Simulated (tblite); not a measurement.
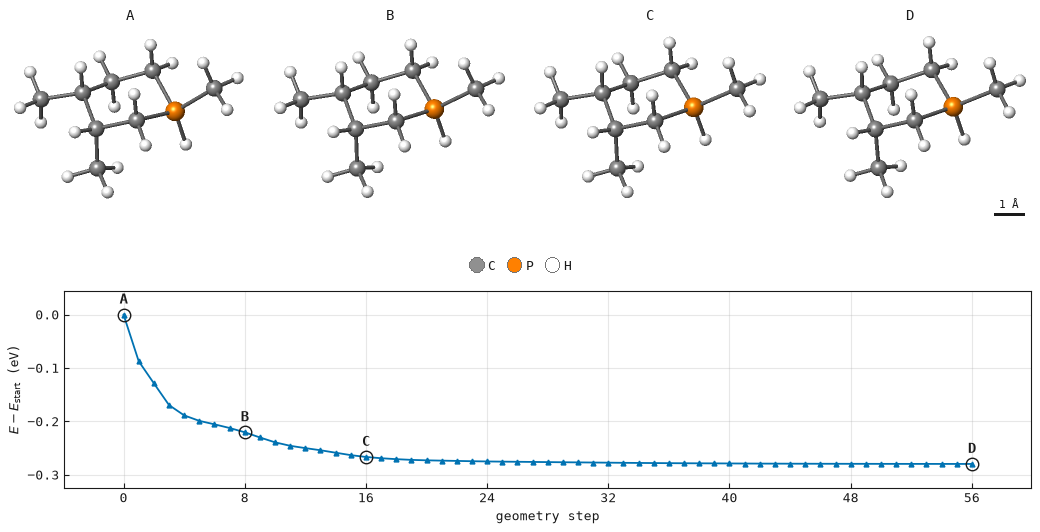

Frames of a relaxation of C8H18P (charge +1), marked on the history of the run. Style: ball-and-stick. Shown at a tilt.

Computed with GFN2-xTB geometry optimisation, gas phase (tblite 0.8.0). 

**Describe the path.**

An H atom moves most after the best rigid fit: 0.23 Å. By element the largest moves are H 0.23 Å, P 0.20 Å, C 0.11 Å. Near-neighbour distances that change, for instance: H–P 1.408 → 1.378 Å, C–C 1.569 → 1.543 Å, C–H 1.105 → 1.086 Å, C–C 1.515 → 1.533 Å. Bond angles that change, for instance: C–P–H 116.1° → 107.1°, C–P–C 104.0° → 112.6°, C–P–C 104.5° → 111.8°. After 56 geometry steps the energy has fallen by 0.280 eV. From step 0 to 8: an H atom moves most (0.13 Å), energy −0.220 eV. From step 8 to 16: an H atom moves most (0.17 Å), energy −0.046 eV. From step 16 to 56: an H atom moves most (0.12 Å), energy −0.013 eV.

```tsv
step	E − E(0), eV
0	0.0000
1	-0.0872
2	-0.1285
3	-0.1693
4	-0.1886
5	-0.1989
6	-0.2054
7	-0.2123
8	-0.2203
9	-0.2300
10	-0.2391
12	-0.2500
15	-0.2631
17	-0.2689
20	-0.2729
22	-0.2740
25	-0.2753
27	-0.2759
29	-0.2765
32	-0.2772
34	-0.2778
37	-0.2783
39	-0.2786
41	-0.2789
44	-0.2791
46	-0.2793
49	-0.2794
51	-0.2795
54	-0.2796
56	-0.2796
```
